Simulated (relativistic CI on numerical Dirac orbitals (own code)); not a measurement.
**Run report: Pr³⁺, relativistic CI calculation**

- system: Pr³⁺.
- method: Dirac-Coulomb-Breit CI, KLI orbitals optimised for each configuration, model QED (radiative potential, 1s self-energy scaled to tabulated hydrogen-like ionisation energies), valence Slater integrals scaled by 0.7, multiplet model of photoemission in the sudden approximation (relativistic CI on numerical Dirac orbitals, in-house)

**Input**
```
atom Pr  Z=59  charge=3  electrons=56
nucleus A=141  rms_radius_fm=4.8919
hamiltonian dirac-coulomb  breit=on  qed=on  c_scale=1
orbitals kli  potential=per-configuration
slater_scale 0.7
correlation none
mixing on
configurations
  [Xe] 4f2
  [Kr] 4d10 4f2 5s 5p6
end
photoemission 5s T=300 lorentz=1.5 gauss=0.6
crystal_field free
```

Hardware: 1 CPU thread, shared host.

The program writes its results to a structured record and prints no log; tables and figures of this report are taken from that record.

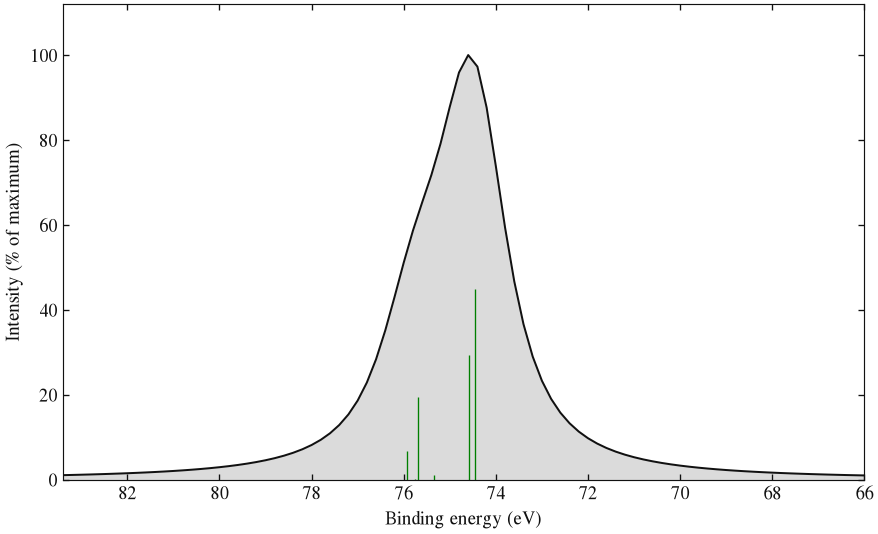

**Figure 1.** 5s photoemission of Pr³⁺, [Xe] 4f², in no crystal field (free ion). Sticks are the strongest transitions, on a scale of their own. Multiplet model: relativistic Dirac–Coulomb–Breit theory, one configuration a step, Slater integrals scaled by 0.7, 300 K, Voigt broadening (Lorentzian 1.5 eV, Gaussian 0.6 eV full widths), computed with a radial Dirac CI code. The main maxima lie at 74.6 eV (100), heights in % of the largest; the centroid is at 74.8 eV. The ground state has S = 0.97.

**Summary**

```
quantity      value
 outcome  converged
```

**Remarks**

To bear in mind: free-ion energies without screening by ligands, so binding energies differ from solids by tens of eV; the exchange splitting of an s hole is too large without intra-shell correlation.
